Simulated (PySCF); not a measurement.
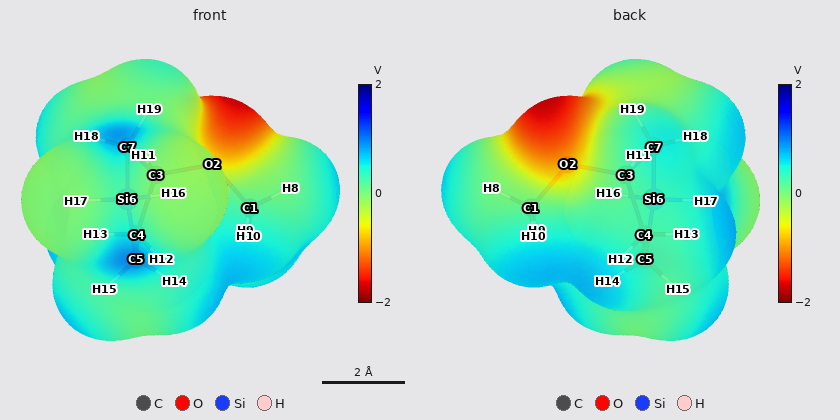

Figure 1: C$_{5}$H$_{12}$OSi (SMILES CO[C@H]1CC[SiH2]C1). The molecular electrostatic potential painted on the density surface at 0.002 e/bohr³, seen from the front and from behind; the colour scale runs from red (negative) to blue (positive).

Geometry: GFN2-xTB.

All numbers below come from PBE0/pcSseg-1, SCF density, in a cyclohexane solvent model, non-relativistic (PySCF).

| atom | x (Å) | y (Å) | z (Å) |
| --- | --- | --- | --- |
| C | 1.9219 | 0.5838 | 0.9825 |
| O | 1.7468 | -0.0727 | -0.2429 |
| C | 0.5836 | -0.8649 | -0.4816 |
| C | -0.4172 | -1.0323 | 0.6677 |
| C | -1.3293 | 0.1947 | 0.8096 |
| Si | -1.3769 | 0.9986 | -0.9212 |
| C | -0.1774 | -0.2670 | -1.6763 |
| H | 2.8916 | 1.0755 | 0.9022 |
| H | 1.1577 | 1.3452 | 1.1667 |
| H | 1.9545 | -0.1096 | 1.8309 |
| H | 0.9765 | -1.8589 | -0.7508 |
| H | 0.0904 | -1.2700 | 1.6036 |
| H | -1.0310 | -1.8971 | 0.4064 |
| H | -0.9405 | 0.8807 | 1.5613 |
| H | -2.3108 | -0.1160 | 1.1656 |
| H | -0.8568 | 2.3687 | -0.9145 |
| H | -2.7057 | 0.9556 | -1.5368 |
| H | -0.7170 | -1.0615 | -2.1917 |
| H | 0.5396 | 0.1471 | -2.3808 |

Where is the surface potential most negative and most positive?

Answer. The most negative region (about −1.7 V, or −39 kcal/mol for a unit charge) lies over O2, the most positive (about +0.9 V, or +21 kcal/mol for a unit charge) over Si6. O2 is a likely acceptor of a hydrogen bond.

The PBE0/pcSseg-1 NMR shielding run behind this (19 atoms in its input) took 38 s on one thread of Arm Neoverse V1, with a peak memory of 0.97 GiB. The host was shared with other jobs, which can slow a run.
